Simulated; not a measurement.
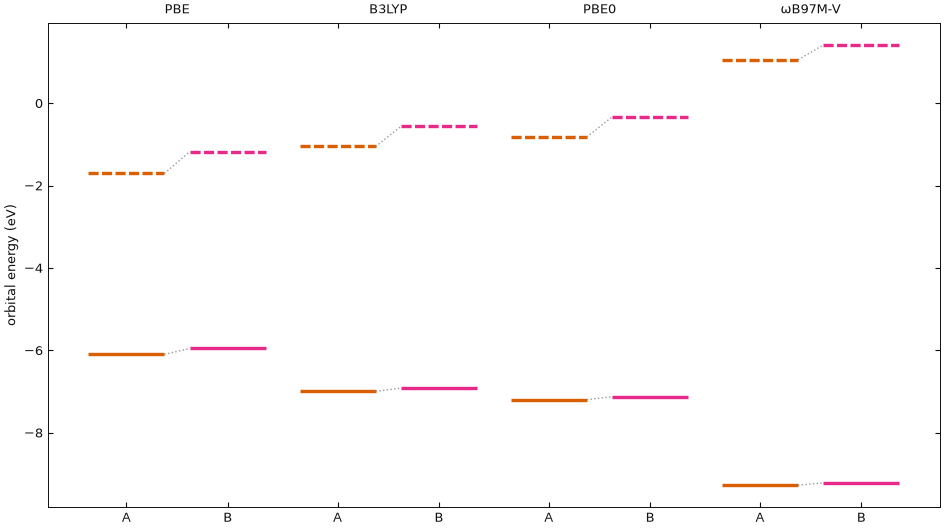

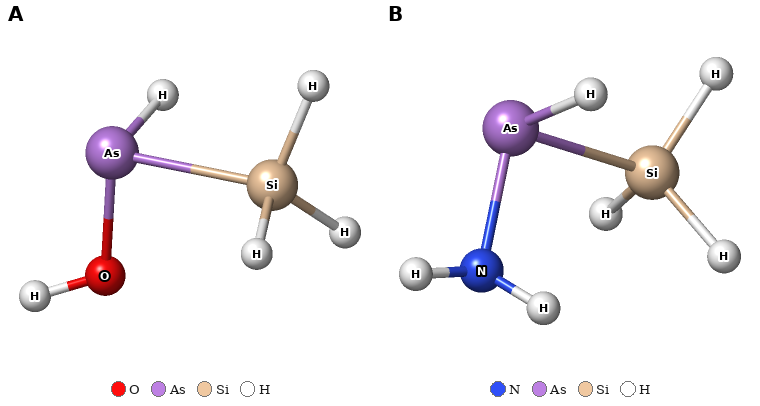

One change: A, SiAsH₅O (SMILES O[AsH][SiH3]), becomes B, SiAsNH₆ (SMILES N[AsH][SiH3]). OH on As is replaced by NH₂. HOMO (solid) and LUMO (dashed) computed in def2-TZVPP at PBE0-D4/def2-TZVP geometries, both minima by their frequencies, gas phase. Empty levels above zero depend strongly on the basis.

What does the change do to HOMO and LUMO?

Answer. PBE: the HOMO rises by 0.14 eV, the LUMO rises by 0.53 eV, and the separation goes from 4.39 to 4.78 eV. B3LYP: the HOMO rises by 0.08 eV, the LUMO rises by 0.49 eV, and the separation goes from 5.95 to 6.35 eV. PBE0: the HOMO rises by 0.07 eV, the LUMO rises by 0.49 eV, and the separation goes from 6.38 to 6.79 eV. ωB97M-V: the HOMO rises by 0.06 eV, the LUMO rises by 0.36 eV, and the separation goes from 10.33 to 10.63 eV.

Do the functionals agree on the effect?

Answer. They agree on the direction for both levels; the HOMO shift lies between 0.06 and 0.14 eV and the LUMO shift between 0.36 and 0.53 eV, while the separations themselves differ by up to 5.9 eV between functionals.
